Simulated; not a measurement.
## Geometry relaxation of WH₇F

The run: geometry relaxation of WH₇F. Method and program: RKS PBE0-D4/def2-SVP.

The input holds or restrains some coordinates. It belongs to a series of runs on one base structure; here: pulled along the bonds that form and break, towards end B. Figures and captions count atoms from 1; the log counts them from 0 in places.

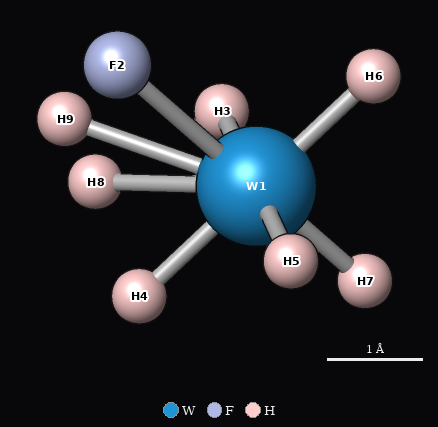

Fig. 1: The input geometry (ball-and-stick view, seen at a tilt; atoms are numbered from 1 in the order of the input). Sticks mark near contacts. Bond lengths as drawn: F–W 2.20 Å and H–W 1.72 to 2.16 Å.

Input file:
```yaml
crystal:
  periodic: [false, false, false]
  atoms:
    - { symbol: W, position_ang: [0.0, 0.0, 0.0] }
    - { symbol: F, position_ang: [0.0, 0.0, 2.2] }
    - { symbol: H, position_ang: [1.72, 0.0, 0.0] }
    - { symbol: H, position_ang: [0.0, 1.72, 0.0] }
    - { symbol: H, position_ang: [-1.72, 0.0, 0.0] }
    - { symbol: H, position_ang: [0.0, -1.72, 0.0] }
    - { symbol: H, position_ang: [0.0, 0.0, -1.72] }
    - { symbol: H, position_ang: [1.3275, 1.3829, 0.637] }
    - { symbol: H, position_ang: [0.9769, 1.0177, 1.6302] }
basis:
  gaussian: { orbitals: def2-SVP }
hamiltonian:
  xc: pbe0
  dispersion: d4
relax:
  f_tol: 0.15
  max_steps: 25
  restrain:
    - { distance: [0, 7], at: 1.72, k: 30.0 }
    - { distance: [8, 1], at: 0.92, k: 30.0 }
    - { distance: [0, 1], at: 3.05, k: 30.0 }
    - { distance: [8, 7], at: 1.86, k: 30.0 }
output:
  orbitals: {}
```

Hardware: 1 thread of Arm Neoverse V2, 24 GiB of memory available, shared host.

Run as:
```bash
dft run input.yaml --threads 1 --pin off --max-ram 2048MiB --backend cpu --events-out ev --progress --plain --runs-dir out
```

Output:
```
The last accepted step is kept in [file] (removed where the run ends without a failure and the disk answers)
Engine: dft, aarch64-unknown-linux-gnu
Functional definition: PBE0
  parameter a = 0.25
  parameter kappa = 0.804
  parameter beta = 0.06672455060314922
  exchange = (1 - a)*pbe_x(kappa = kappa, mu = beta*pi^2/3) + a*exact_x
  correlation = pbe_c(beta = beta)
889 factors; integrals over basis functions are off by at most 3.8e-4 eV
mean field evaluation 1: about -4639.4491 eV, gradient 3.6e1 eV
mean field evaluation 2: about -4575.1039 eV, gradient 2.0e2 eV
mean field evaluation 4: about -4642.0971 eV, gradient 1.0e1 eV
mean field evaluation 8: about -4642.3073 eV, gradient 1.9e-1 eV
mean field evaluation 16: about -4642.3079 eV, gradient 1.1e-3 eV
mean field -4642.30794162 eV, -170.6016701851 hartree, gradient 2.6e-5 eV, S^2 0.000000; 0 other end points of the search recorded, 0 dependent functions left out
the calculation of the forces begins
reference -4642.30798876 eV, -170.6016719176 hartree; 15, 15 occupied and 66, 66 virtual orbitals, 889 factors
relax step   1: F+E_penalty+E_count = -4642.43489866 eV  Δ(F+E_penalty+E_count) = +0.000e0 eV  max|allowed force component| = 7.022e0 eV/Å  E_restraint = 25.94343560 eV  max|allowed force component, restraints' pulls added| = 2.497e1 eV/Å  Δτ_max = 0.0000 Å  (35 SCF iters, accepted)
  distance W 0 - H 7 = 2.0200 Å
  distance H 8 - F 1 = 1.5214 Å
  distance W 0 - F 1 = 2.2000 Å
  distance H 8 - H 7 = 1.1148 Å
these checks for a lower state are left out or cut short: starts, cluster_reference, orbital_swaps, neighbouring_geometries, increment
889 factors; integrals over basis functions are off by at most 3.3e-4 eV
mean field evaluation 32: about -4642.4025 eV, gradient 2.3e-5 eV
mean field -4642.40252178 eV, -170.6051459421 hartree, gradient 2.4e-5 eV, S^2 0.000000; 0 other end points of the search recorded, 0 dependent functions left out
the calculation of the forces begins
reference -4642.40256867 eV, -170.6051476652 hartree; 15, 15 occupied and 66, 66 virtual orbitals, 889 factors
relax step   2: F+E_penalty+E_count = -4642.52782474 eV  Δ(F+E_penalty+E_count) = -9.293e-2 eV  max|allowed force component| = 2.615e0 eV/Å  E_restraint = 12.38918362 eV  max|allowed force component, restraints' pulls added| = 1.814e1 eV/Å  Δτ_max = 0.1967 Å  (61 SCF iters, accepted)
  distance W 0 - H 7 = 1.9312 Å
  distance H 8 - F 1 = 1.3003 Å
  distance W 0 - F 1 = 2.3983 Å
  distance H 8 - H 7 = 1.3996 Å
these checks for a lower state are left out or cut short: starts, cluster_reference, orbital_swaps, neighbouring_geometries, increment
890 factors; integrals over basis functions are off by at most 4.5e-4 eV
mean field -4643.97781708 eV, -170.6630369764 hartree, gradient 2.1e-5 eV, S^2 0.000000; 0 other end points of the search recorded, 0 dependent functions left out
the calculation of the forces begins
reference -4643.97786252 eV, -170.6630386464 hartree; 15, 15 occupied and 66, 66 virtual orbitals, 890 factors
relax step   3: F+E_penalty+E_count = -4644.10106733 eV  Δ(F+E_penalty+E_count) = -1.573e0 eV  max|allowed force component| = 4.479e0 eV/Å  E_restraint = 3.64967713 eV  max|allowed force component, restraints' pulls added| = 1.007e1 eV/Å  Δτ_max = 0.1947 Å  (48 SCF iters, accepted)
  distance W 0 - H 7 = 1.8606 Å
  distance H 8 - F 1 = 1.0567 Å
  distance W 0 - F 1 = 2.6471 Å
  distance H 8 - H 7 = 1.6539 Å
these checks for a lower state are left out or cut short: starts, cluster_reference, orbital_swaps, neighbouring_geometries, increment
889 factors; integrals over basis functions are off by at most 9.8e-4 eV
mean field -4645.52835773 eV, -170.7200182942 hartree, gradient 2.0e-5 eV, S^2 0.000000; 0 other end points of the search recorded, 0 dependent functions left out
the calculation of the forces begins
reference -4645.52840072 eV, -170.7200198744 hartree; 15, 15 occupied and 66, 66 virtual orbitals, 889 factors
relax step   4: F+E_penalty+E_count = -4645.64995538 eV  Δ(F+E_penalty+E_count) = -1.549e0 eV  max|allowed force component| = 4.485e0 eV/Å  E_restraint = 0.31305116 eV  max|allowed force component, restraints' pulls added| = 4.934e0 eV/Å  Δτ_max = 0.1946 Å  (38 SCF iters, accepted)
  distance W 0 - H 7 = 1.7610 Å
  distance H 8 - F 1 = 0.8995 Å
  distance W 0 - F 1 = 2.9133 Å
  distance H 8 - H 7 = 1.8509 Å
these checks for a lower state are left out or cut short: starts, cluster_reference, orbital_swaps, neighbouring_geometries, increment
889 factors; integrals over basis functions are off by at most 1.0e-3 eV
mean field -4646.76208747 eV, -170.7653570259 hartree, gradient 2.9e-5 eV, S^2 0.000000; 0 other end points of the search recorded, 0 dependent functions left out
the calculation of the forces begins
reference -4646.76212861 eV, -170.7653585378 hartree; 15, 15 occupied and 66, 66 virtual orbitals, 889 factors
relax step   5: F+E_penalty+E_count = -4646.88334283 eV  Δ(F+E_penalty+E_count) = -1.233e0 eV  max|allowed force component| = 4.224e0 eV/Å  E_restraint = 0.02935654 eV  max|allowed force component, restraints' pulls added| = 3.165e0 eV/Å  Δτ_max = 0.1948 Å  (32 SCF iters, accepted)
  distance W 0 - H 7 = 1.7282 Å
  distance H 8 - F 1 = 0.9045 Å
  distance W 0 - F 1 = 3.0109 Å
  distance H 8 - H 7 = 1.8709 Å
these checks for a lower state are left out or cut short: starts, cluster_reference, orbital_swaps, neighbouring_geometries, increment
890 factors; integrals over basis functions are off by at most 5.2e-4 eV
mean field -4647.60423661 eV, -170.7963054360 hartree, gradient 3.8e-5 eV, S^2 0.000000; 0 other end points of the search recorded, 0 dependent functions left out
the calculation of the forces begins
reference -4647.60427680 eV, -170.7963069131 hartree; 15, 15 occupied and 66, 66 virtual orbitals, 890 factors
relax step   6: F+E_penalty+E_count = -4647.72600722 eV  Δ(F+E_penalty+E_count) = -8.427e-1 eV  max|allowed force component| = 7.879e-1 eV/Å  E_restraint = 0.00789855 eV  max|allowed force component, restraints' pulls added| = 7.696e-1 eV/Å  Δτ_max = 0.1972 Å  (30 SCF iters, accepted)
  distance W 0 - H 7 = 1.7052 Å
  distance H 8 - F 1 = 0.9269 Å
  distance W 0 - F 1 = 3.0578 Å
  distance H 8 - H 7 = 1.8741 Å
these checks for a lower state are left out or cut short: starts, cluster_reference, orbital_swaps, neighbouring_geometries, increment
890 factors; integrals over basis functions are off by at most 6.3e-4 eV
mean field evaluation 64: about -4647.7362 eV, gradient 7.0e-1 eV
mean field -4647.73967097 eV, -170.8012825570 hartree, gradient 2.6e-5 eV, S^2 0.000000; 0 other end points of the search recorded, 0 dependent functions left out
the calculation of the forces begins
reference -4647.73971059 eV, -170.8012840130 hartree; 15, 15 occupied and 66, 66 virtual orbitals, 890 factors
relax step   7: F+E_penalty+E_count = -4647.86112731 eV  Δ(F+E_penalty+E_count) = -1.351e-1 eV  max|allowed force component| = 9.237e-1 eV/Å  E_restraint = 0.01834376 eV  max|allowed force component, restraints' pulls added| = 7.878e-1 eV/Å  Δτ_max = 0.1762 Å  (30 SCF iters, accepted)
  distance W 0 - H 7 = 1.7067 Å
  distance H 8 - F 1 = 0.9389 Å
  distance W 0 - F 1 = 3.0443 Å
  distance H 8 - H 7 = 1.8856 Å
these checks for a lower state are left out or cut short: starts, cluster_reference, orbital_swaps, neighbouring_geometries, increment
890 factors; integrals over basis functions are off by at most 6.1e-4 eV
mean field -4647.76162001 eV, -170.8020891693 hartree, gradient 1.1e-5 eV, S^2 0.000000; 0 other end points of the search recorded, 0 dependent functions left out
the calculation of the forces begins
reference -4647.76165954 eV, -170.8020906223 hartree; 15, 15 occupied and 66, 66 virtual orbitals, 890 factors
relax step   8: F+E_penalty+E_count = -4647.88309078 eV  Δ(F+E_penalty+E_count) = -2.196e-2 eV  max|allowed force component| = 3.587e-1 eV/Å  E_restraint = 0.00297889 eV  max|allowed force component, restraints' pulls added| = 1.433e-1 eV/Å  Δτ_max = 0.0606 Å  (30 SCF iters, accepted)
```

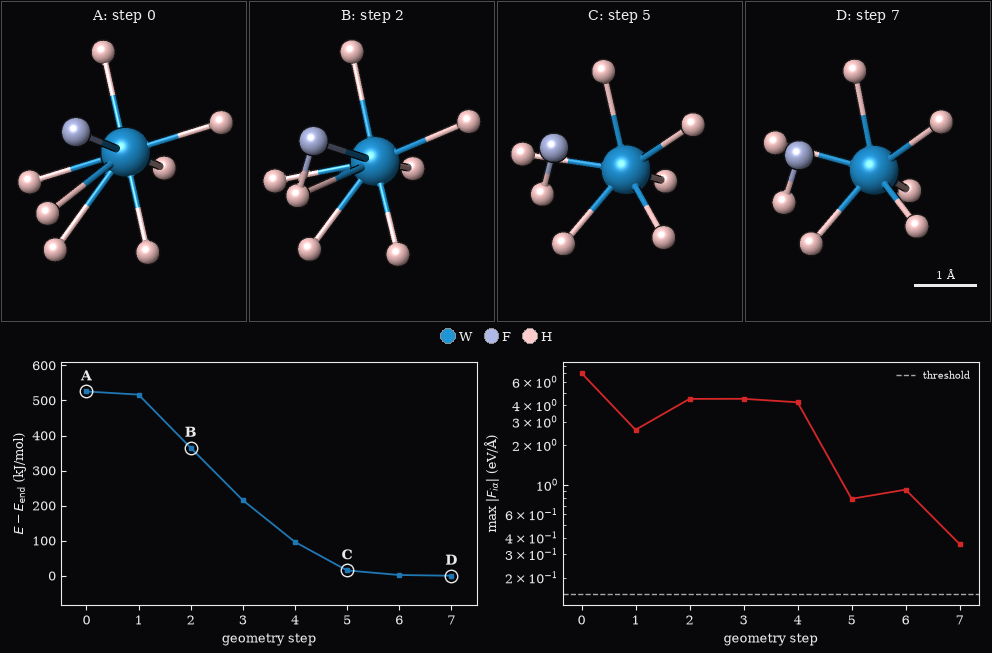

Fig. 2: Frames of the restrained relaxation (ball-and-stick view, seen at a tilt) above the curves, on which the letters mark them (the first geometry is step 0 here and step 1 in the log).

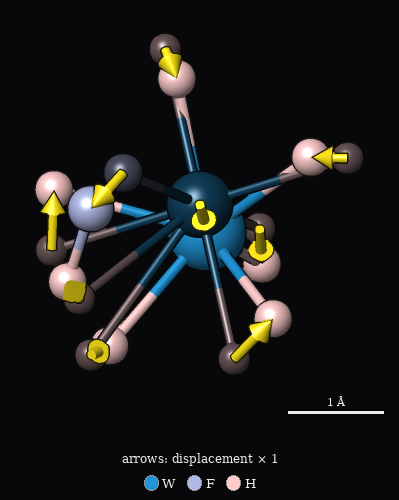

Fig. 3: Start (faint) and end (solid) with the displacements as yellow arrows, at true length (ball-and-stick view, seen at a tilt). The two geometries are laid on each other by the best rigid fit. The atom that moves furthest after the best rigid fit is H4 (0.67 Å). By element the largest moves are H 0.67 Å, F 0.58 Å, W 0.57 Å. Among the contacts that change: W1–F2 2.200 → 3.044 Å, W1–H9 2.156 → 2.803 Å, F2–H9 1.521 → 0.923 Å, W1–H8 2.020 → 1.708 Å. New bonds form: F2–H9 (1.52 → 0.92 Å). Bonds break: W1–F2 (2.20 → 3.04 Å), W1–H9 (2.16 → 2.80 Å). Among the angles that change: H3–W1–H5 180.0° → 118.5°, H3–W1–H4 90.0° → 120.8°, H3–W1–H6 90.0° → 63.4°. After 7 geometry steps the energy has fallen by 525.7 kJ/mol. Largest force component: 7 eV/Å at the start, 0.36 eV/Å at the end. (Atoms are counted from 1 in the order of the input.)

```
  distance W 0 - H 7 = 1.7079 Å
  distance H 8 - F 1 = 0.9230 Å
  distance W 0 - F 1 = 3.0439 Å
  distance H 8 - H 7 = 1.8575 Å
890 factors; integrals over basis functions are off by at most 6.1e-4 eV
mean field -4647.76162001 eV, -170.8020891693 hartree, gradient 1.1e-5 eV, S^2 0.000000; 1 other end points of the search recorded, 0 dependent functions left out
the calculation of the forces begins
reference -4647.76165954 eV, -170.8020906223 hartree; 15, 15 occupied and 66, 66 virtual orbitals, 890 factors
Total energy: -4647.88313032 eV, -170.8065545908 hartree
Atom 0 at     0.170018     0.178346    -0.519280 Å, force     0.198641     0.195718     0.358745 eV/Å
Atom 1 at     0.323110     0.342821     2.516295 Å, force    -0.209822    -0.209128    -0.034551 eV/Å
Atom 2 at     1.474882    -0.566430     0.211574 Å, force     0.013770     0.004584     0.010542 eV/Å
Atom 3 at    -0.587997     1.479644     0.203612 Å, force    -0.007378     0.010523     0.007771 eV/Å
Atom 4 at    -1.356027    -0.100580     0.098445 Å, force     0.001845     0.002003    -0.018820 eV/Å
Atom 5 at    -0.094669    -1.347244     0.106292 Å, force    -0.002512     0.005407    -0.023034 eV/Å
Atom 6 at     0.245243     0.246282    -2.239590 Å, force    -0.012530    -0.011976    -0.019021 eV/Å
Atom 7 at     1.225995     1.252406     0.285924 Å, force    -0.194666    -0.207862    -0.135145 eV/Å
Atom 8 at     0.903845     0.915356     2.083927 Å, force     0.212652     0.210730    -0.146487 eV/Å
Dipole moment:     0.171755     0.168094    -0.387248 e Å
```

Trajectory as extended XYZ (Å, eV, eV/Å), 8 frames, from step=1 to step=8:
```
9
Properties=species:S:1:pos:R:3:forces:R:3 step=1 energy=-4642.43490
W     0.0000    0.0000    0.0000    1.4571   1.2390   7.0221
F     0.0000    0.0000    2.2000    0.4845   0.5361  -1.8202
H     1.7200    0.0000    0.0000    1.9556  -0.9127  -1.2281
H     0.0000    1.7200    0.0000   -1.0074   2.0069  -1.2690
H    -1.7200    0.0000    0.0000   -1.1166  -0.1674  -1.0185
H     0.0000   -1.7200    0.0000   -0.2515  -1.0696  -1.0396
H     0.0000    0.0000   -1.7200    0.1579   0.1534   0.2323
H     1.3275    1.3829    0.6370   -1.0213  -1.0151   0.8271
H     0.9769    1.0177    1.6302   -0.6582  -0.7706  -1.7062
9
Properties=species:S:1:pos:R:3:forces:R:3 step=2 energy=-4642.52783
W     0.0459    0.0456   -0.0772    1.2767   1.1550   1.0793
F     0.0617    0.0646    2.3210    2.4715   2.5952  -2.6151
H     1.7410   -0.0084   -0.0125    1.9066  -1.3653   0.3105
H    -0.0093    1.7414   -0.0129   -1.3890   1.9598   0.2081
H    -1.7265   -0.0012   -0.0104   -0.1267  -0.7856   0.4552
H    -0.0020   -1.7261   -0.0106   -0.8212  -0.0919   0.3552
H     0.0018    0.0018   -1.7237    0.1918   0.1889  -1.0205
H     1.3176    1.3730    0.5147   -1.3688  -1.3650   0.2931
H     0.8742    0.9100    1.7588   -2.1410  -2.2912   0.9342
9
Properties=species:S:1:pos:R:3:forces:R:3 step=3 energy=-4644.10107
W     0.0918    0.0919   -0.2419    1.3787   1.3173   0.5066
F     0.1374    0.1437    2.4043    2.4967   2.6020  -2.5304
H     1.7618   -0.0280    0.0046    0.7671  -1.6526   1.3631
H    -0.0286    1.7629    0.0025   -1.6954   0.8363   1.3179
H    -1.7199   -0.0157    0.0081    1.0652  -0.5068   1.0902
H    -0.0165   -1.7191    0.0060   -0.5289   1.0617   1.0384
H     0.0040    0.0039   -1.7568   -0.1008  -0.1055  -4.4792
H     1.2932    1.3485    0.4210   -1.1838  -1.2436  -0.5860
H     0.7813    0.8126    1.8995   -2.1988  -2.3088   2.2792
9
Properties=species:S:1:pos:R:3:forces:R:3 step=4 energy=-4645.64995
W     0.1480    0.1482   -0.4195   -0.0180   0.0229   3.1993
F     0.1959    0.2047    2.4928   -1.0855  -1.1255   0.5114
H     1.7623   -0.0880    0.0718   -0.2469  -1.2309   0.7095
H    -0.0905    1.7654    0.0697   -1.2803  -0.2334   0.6937
H    -1.6608   -0.0238    0.0539    1.9238  -0.0152   0.3560
H    -0.0250   -1.6610    0.0515   -0.0168   1.9168   0.3419
H    -0.0013   -0.0015   -1.9255   -0.0622  -0.0721  -4.4853
H     1.2486    1.3000    0.3309   -0.4749  -0.5623  -0.7547
H     0.7273    0.7566    2.0216    1.2608   1.2997  -0.5719
9
Properties=species:S:1:pos:R:3:forces:R:3 step=5 energy=-4646.88334
W     0.1720    0.1732   -0.5082   -0.3985  -0.3075   4.2241
F     0.2125    0.2226    2.5020   -0.8487  -0.8757   0.4328
H     1.7088   -0.2641    0.1337   -0.7484  -0.6157  -0.0250
H    -0.2680    1.7131    0.1308   -0.6728  -0.7663  -0.0388
H    -1.5210   -0.0358    0.1163    1.6627   0.1067  -0.1878
H    -0.0370   -1.5214    0.1113    0.1115   1.6570  -0.1714
H     0.0567    0.0552   -2.0700    0.1295   0.1212  -3.0993
H     1.2293    1.2785    0.2964   -0.2142  -0.3234  -0.6128
H     0.7512    0.7792    2.0349    0.9789   1.0035  -0.5217
9
Properties=species:S:1:pos:R:3:forces:R:3 step=6 energy=-4647.72601
W     0.1663    0.1715   -0.5098    0.7526   0.7879   0.7416
F     0.2392    0.2494    2.5461   -0.0378  -0.0362  -0.2460
H     1.6148   -0.4237    0.1533   -0.5208  -0.2431  -0.0158
H    -0.4404    1.6188    0.1473   -0.2598  -0.5373  -0.0234
H    -1.3533   -0.0484    0.1367    0.0039  -0.0980   0.2284
H    -0.0494   -1.3511    0.1348   -0.0867   0.0260   0.2367
H     0.1223    0.1212   -2.1859    0.1235   0.1259  -0.7431
H     1.2220    1.2536    0.2789   -0.1199  -0.1702  -0.2602
H     0.7828    0.8092    2.0457    0.1449   0.1449   0.0819
9
Properties=species:S:1:pos:R:3:forces:R:3 step=7 energy=-4647.86113
W     0.1697    0.1770   -0.5388    0.4273   0.4535   0.9237
F     0.2800    0.3031    2.5009    0.4105   0.3984  -0.4108
H     1.5145   -0.5542    0.1697   -0.1954   0.1000  -0.0765
H    -0.5823    1.5155    0.1622    0.1259  -0.1974  -0.0838
H    -1.3261   -0.0800    0.1375   -0.1420  -0.0845  -0.0717
H    -0.0774   -1.3193    0.1413   -0.0740  -0.1379  -0.0753
H     0.2156    0.2180   -2.2570   -0.0053  -0.0069  -0.1023
H     1.2150    1.2329    0.3009   -0.1407  -0.1289  -0.3241
H     0.8954    0.9077    2.1306   -0.4063  -0.3964   0.2209
9
Properties=species:S:1:pos:R:3:forces:R:3 step=8 energy=-4647.88309
W     0.1700    0.1783   -0.5193    0.1986   0.1957   0.3587
F     0.3231    0.3428    2.5163   -0.2098  -0.2091  -0.0346
H     1.4749   -0.5664    0.2116    0.0138   0.0046   0.0105
H    -0.5880    1.4796    0.2036   -0.0074   0.0105   0.0078
H    -1.3560   -0.1006    0.0984    0.0018   0.0020  -0.0188
H    -0.0947   -1.3472    0.1063   -0.0025   0.0054  -0.0230
H     0.2452    0.2463   -2.2396   -0.0125  -0.0120  -0.0190
H     1.2260    1.2524    0.2859   -0.1947  -0.2079  -0.1351
H     0.9038    0.9154    2.0839    0.2127   0.2107  -0.1465
```

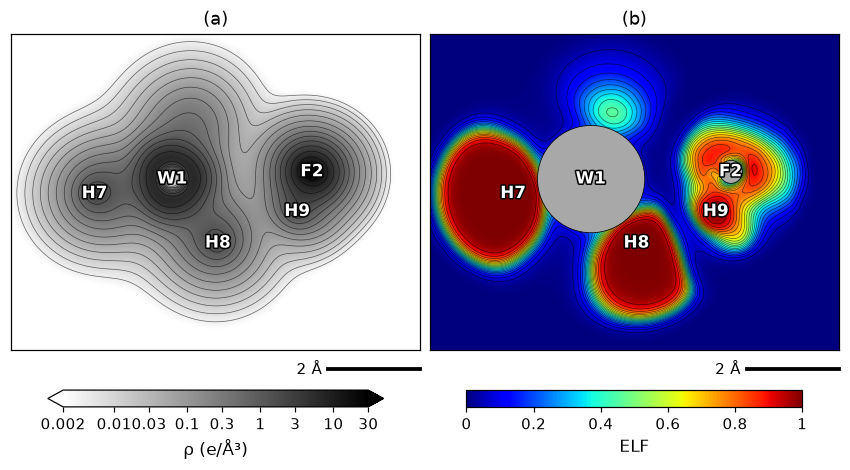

Fig. 4: (a) total electron density; (b) ELF on the plane of atoms H7, W1 and H8. Grey discs, where drawn, cover atomic cores. W1···F2 (3.04 Å): ρ is about 0.07 e/Å³ halfway; the ELF is only about 0 between them.

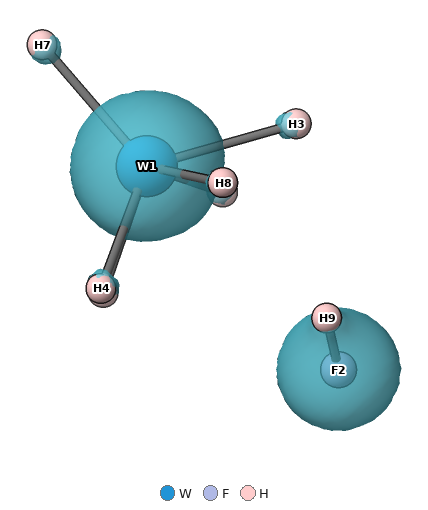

Fig. 5: Isosurface of the total electron density at 1.5 e/Å³ (cyan), seen at an oblique angle. At this value the surface falls into eight separate pieces. It is pinched off along the W···F (3.04 Å) and W–H (1.67 Å) contacts. On the grid the lowest density along these lines, outside the cores, is 0.06 e/Å³ (W···F, 3.04 Å), 2.4 e/Å³ (F–H, 0.92 Å) and 0.98 e/Å³ (W–H, 1.67 Å).

Results in brief:

| quantity | value |
| --- | --- |
| outcome | converged under the restraints of the input |
| total energy | −4647.8831 eV |
| mean-field energy | −4647.7617 eV |
| largest force (length of the vector) at the end, held atoms and coordinates included | 0.454 eV/Å |
| wall time | 25 s |
| peak memory | 0.15 GiB |
